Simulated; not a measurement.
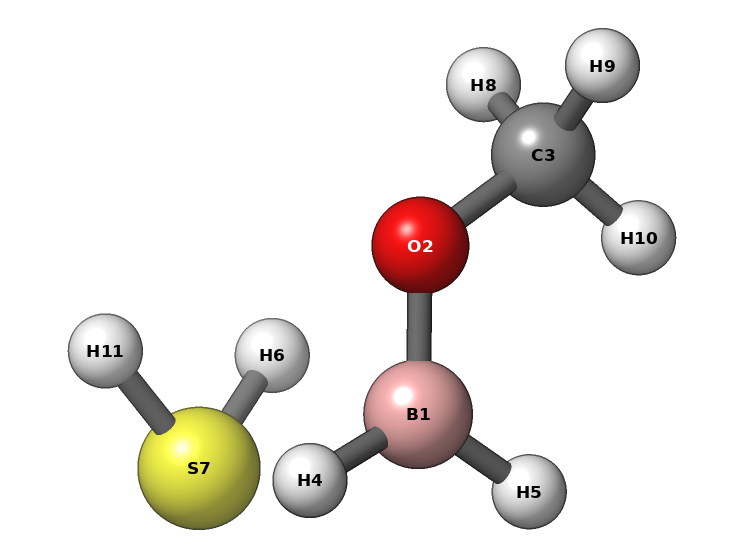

The atoms are numbered. Computed geometry: PBE0-D4/def2-TZVP optimisation.

Describe the coordination of atom 2.

Answer. O2 has 2 neighbours (B1 at 1.35, C3 at 1.41 Å); the arrangement is bent.

What is the geometry at B1?

Answer. B1 has 3 neighbours (O2 at 1.35, H4 at 1.20, H5 at 1.20 Å); the arrangement is trigonal planar.

What is the geometry at C3?

Answer. C3 has 4 neighbours (O2 at 1.41, H8 at 1.09, H9 at 1.09, H10 at 1.09 Å); the arrangement is tetrahedral.

Describe the coordination of atom 7.

Answer. S7 has 2 neighbours (H6 at 1.34, H11 at 1.34 Å); the arrangement is bent.

The PBE0-D4/def2-TZVP run behind this (11 atoms in its input) took 1.7 min on 4 threads of Arm Neoverse V1. The host was shared, so the time is rough. The program was a development build.
